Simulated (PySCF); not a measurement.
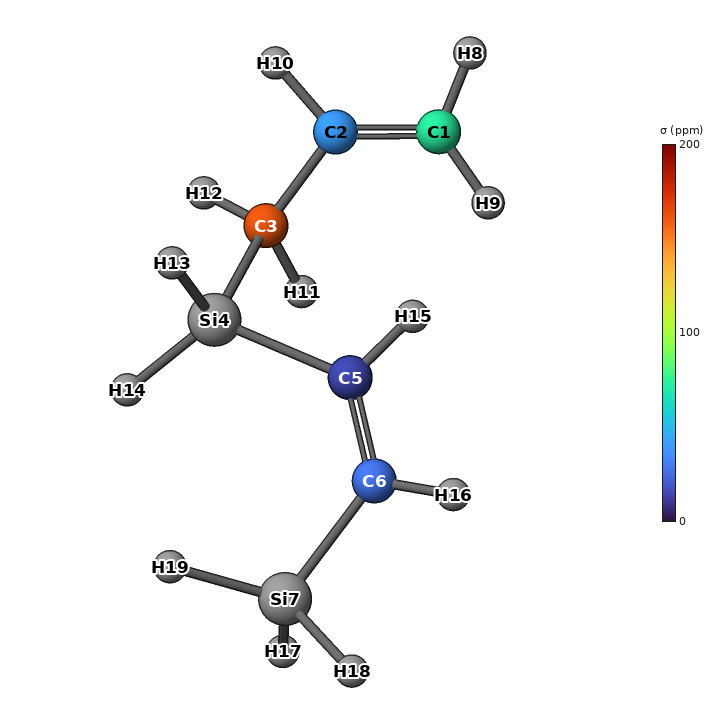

Atoms are coloured by their isotropic NMR shieldings (C only, the others grey). Geometry: a frame of a GFN2-xTB molecular-dynamics simulation, not a minimum. Level of theory: GIAO PBE0/pcSseg-1 NMR shielding, non-relativistic, gas phase (PySCF 2.14.0).

Q: Which C atom is the most shielded (lowest chemical shift)?

A: C3 (159.6 ppm).

Q: Which C atom is the least shielded (highest chemical shift)?

A: C5 (15.7 ppm).

Q: How wide is the range of C shifts?

A: 143.9 ppm.

List the isotropic NMR shieldings of the C atoms.

```
atom  σ (ppm)
  C1     73.1
  C2     41.0
  C3    159.6
  C5     15.7
  C6     29.5
```

The PBE0/pcSseg-1 NMR shielding run behind this (19 atoms in its input) took 92 s of wall time on one thread (processor not recorded).
